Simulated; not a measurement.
CH₆AlBSi (SMILES C[SiH]1[BH][AlH]1)

Input

```
crystal:
  periodic: [false, false, false]
  atoms:
    - {symbol: C, position_ang: [-0.968954, 0.478946, -0.764205]}
    - {symbol: Si, position_ang: [-0.510612, -0.856532, 0.516930]}
    - {symbol: B, position_ang: [0.991597, -0.593313, 1.576266]}
    - {symbol: Al, position_ang: [1.692604, 0.459405, 0.057077]}
    - {symbol: H, position_ang: [-1.256064, 0.024781, -1.715035]}
    - {symbol: H, position_ang: [-1.822068, 1.046973, -0.382322]}
    - {symbol: H, position_ang: [-0.213833, 1.247359, -1.000099]}
    - {symbol: H, position_ang: [-1.608631, -1.867201, 0.489177]}
    - {symbol: H, position_ang: [1.516491, -1.247970, 2.417739]}
    - {symbol: H, position_ang: [2.262372, 1.256352, -1.192628]}
basis:
  gaussian: {orbitals: def2-TZVPP}
hamiltonian: {xc: pbe0, dispersion: d4}
output: {orbitals: {seedname: orbitals}}
```

Command:

```sh
dft run in.yaml --threads 2 --pin off --events-out ev --progress --plain --max-ram 4352MiB
```

Geometry: PBE0-D4/def2-TZVP.

All numbers below come from RKS PBE0-D4/def2-TZVPP.

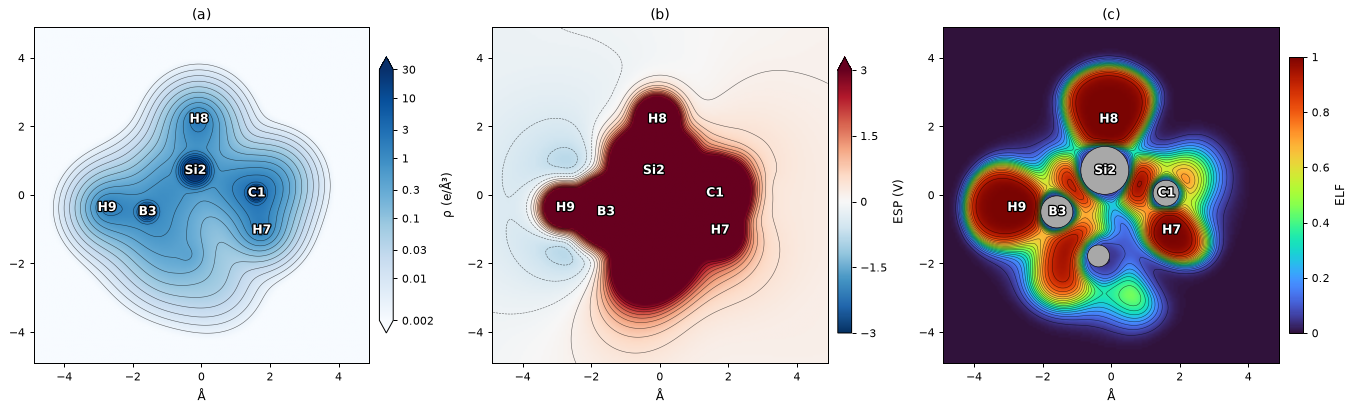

Figure 1. (a) electron density; (b) molecular electrostatic potential; (c) electron localisation function on the plane of atoms C1, Si2 and H8. Grey discs cover the atomic cores in the ELF map.

Question: Interpret the plot.

Answer: The plane passes through C, Si, B and H nuclei. Si–B (1.86 Å): the density is about 0.87 e/Å³ at the midpoint; the ELF peaks at about 0.90 between the atoms; a covalent bond. C–Si (1.91 Å): ρ at the midpoint is about 0.89 e/Å³; the ELF peaks at about 0.95 between the atoms: a shared electron pair. C–H (1.10 Å): ρ is about 1.9 e/Å³ halfway; the ELF climbs to about 1 towards the hydrogen, as it does in any bond to H: an ordinary covalent bond to hydrogen. B–H (1.19 Å): ρ at the midpoint is about 1.2 e/Å³; the ELF climbs to about 1 towards the hydrogen (a covalent bond by its length). Si–H (1.49 Å): ρ at the midpoint is about 0.8 e/Å³; the ELF climbs to about 1 towards the hydrogen. In this plane, outside the dense part of the molecule, the potential is most negative (−0.8 V) near H9.

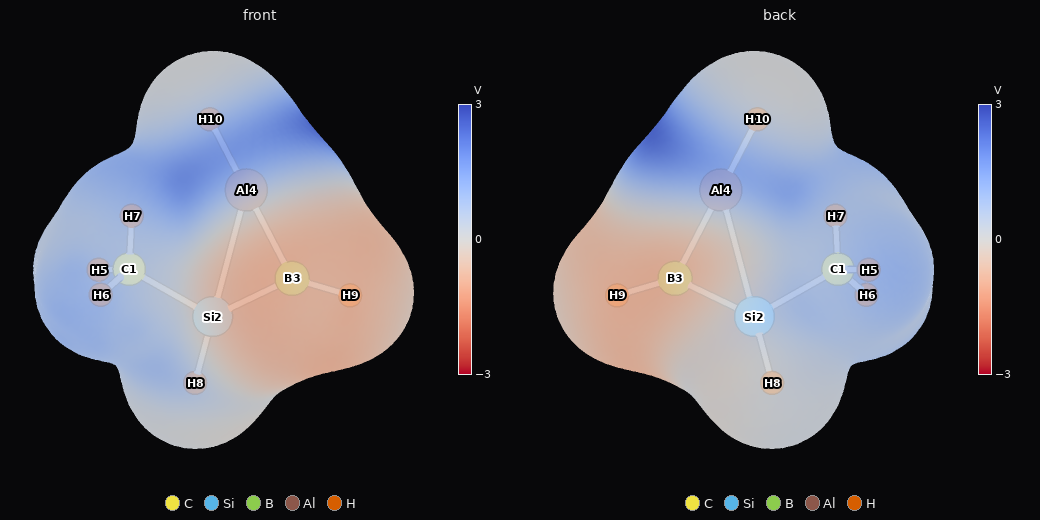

Figure 2. The electrostatic potential painted on the density surface at 0.002 e/bohr³, seen from the front and from behind; red is negative and blue positive.

Question: Which sites attract a positive test charge, and which a negative one?

Answer: A positive charge is drawn to the negative regions and a negative charge to the positive ones. The most negative region (about −1.0 V) lies over H9, the most positive (about +2.4 V) over Al4.

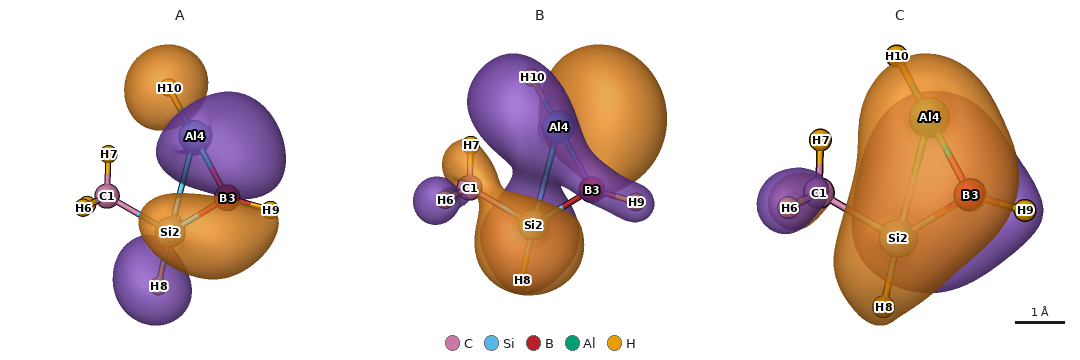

Figure 3. Three frontier orbitals at ±0.06 Å⁻³ᐟ² (orange and purple are the two phases), in no order.

Question: Order the three orbitals by energy and name them.

Answer: A is the HOMO−1 (−6.87 eV). By Hirshfeld shares it lies mainly on B3 (about 35 %), Al4 (about 25 %), Si2 (about 20 %), H10 (about 10 %) and H8 (about 5 %). C is the HOMO (−5.80 eV). Its weight (Hirshfeld) is mainly on Si2 (about 35 %), B3 (about 30 %) and Al4 (about 25 %); π-bonding across Si2–B3. B is the LUMO (−1.50 eV). By Hirshfeld shares it lies mainly on Al4 (about 50 %), Si2 (about 25 %) and B3 (about 10 %).

Question: What is the HOMO–LUMO gap?

Answer: 4.30 eV between the orbital energies.

Cost: the PBE0-D4/def2-TZVPP single point behind this (10 atoms in its input) needed 4.9 s (wall time) on 2 threads of Arm Neoverse V1. The host was shared, so the time is rough. The program was a development build.
